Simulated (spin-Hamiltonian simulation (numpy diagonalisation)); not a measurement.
# Simulated EPR of Cd⁺

This powder spectrum is simulated, not measured: a spin Hamiltonian for Cd⁺ (an ion with a single 5s electron) with chosen parameters was diagonalised for many field directions at 9.4 GHz.

| parameter | value |
| --- | --- |
| electron spin S | 1/2 |
| g along x, y, z | 1.9952, 1.9937, 1.9949 |
| A(¹¹³Cd) along x, y, z (MHz) | −10230, −10280, −10180 |
| isotopes | enriched in ¹¹³Cd |
| microwave frequency (GHz) | 9.4 |
| line width, peak to peak (mT) | 2.1 |

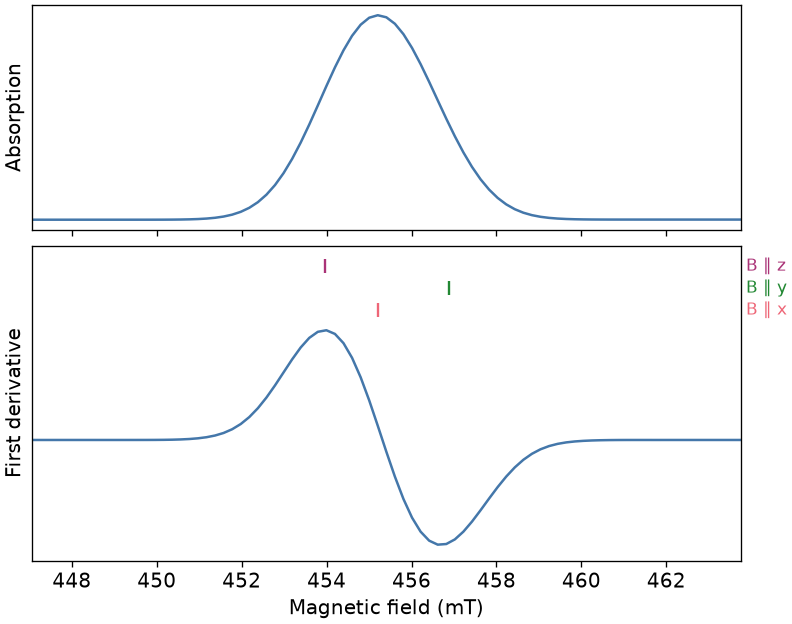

The marks above the curve show where single crystallites absorb with the field along the named axis, the nucleus included. The hyperfine coupling to ¹¹³Cd, 10.2 GHz, is larger than the microwave quantum of 9.4 GHz, so its lines don't lie evenly about the field of 336.7 mT that g alone would give. Within the plot the strongest is computed at 454.0 mT for a field along z. The anisotropy of g shifts the field by 0.25 mT at most, less than the line width of 2.1 mT, so it isn't resolved.
